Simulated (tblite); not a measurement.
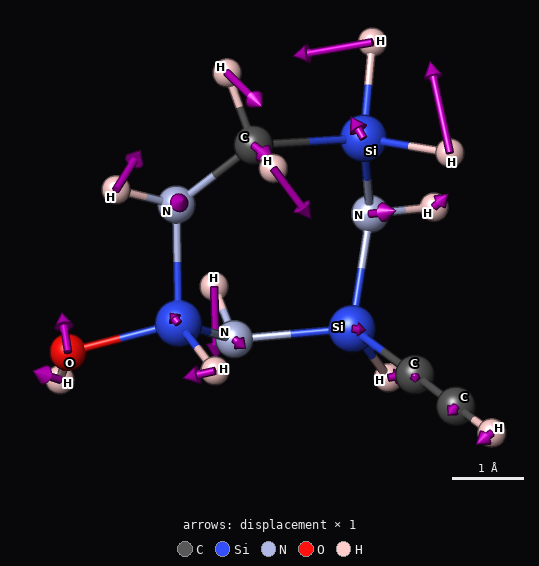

A relaxation of C$_{3}$H$_{11}$N$_{3}$OSi$_{3}$. The starting structure is drawn; purple arrows show the displacements, at their true length. The two geometries are superimposed by the best rigid fit.

A ball-and-stick model, seen face on.

Theory: GFN2-xTB geometry optimisation, gas phase in tblite 0.8.0. 

### Describe the change and its energy.

The largest move after the best rigid fit is that of an H atom, 1.39 Å. Largest moves by element: H 1.39 Å, O 0.67 Å, N 0.50 Å, C 0.46 Å, Si 0.38 Å. Some distances before and after: Si–Si 2.851 → 3.153 Å, N–Si 1.652 → 1.741 Å, N–Si 1.691 → 1.744 Å, N–Si 1.676 → 1.724 Å. Among the angles between lasting bonds that change: Si–N–Si 114.1° → 130.5°, N–Si–N 102.8° → 116.9°, C–Si–N 120.3° → 107.3°. Among other motions, torsion angles change about O–Si by about 70°, C–Si by about 65°. After 175 geometry steps the energy has fallen by 27.6 kcal/mol. The run took 3.8 s on 1 thread of Arm Neoverse N1 (shared host).
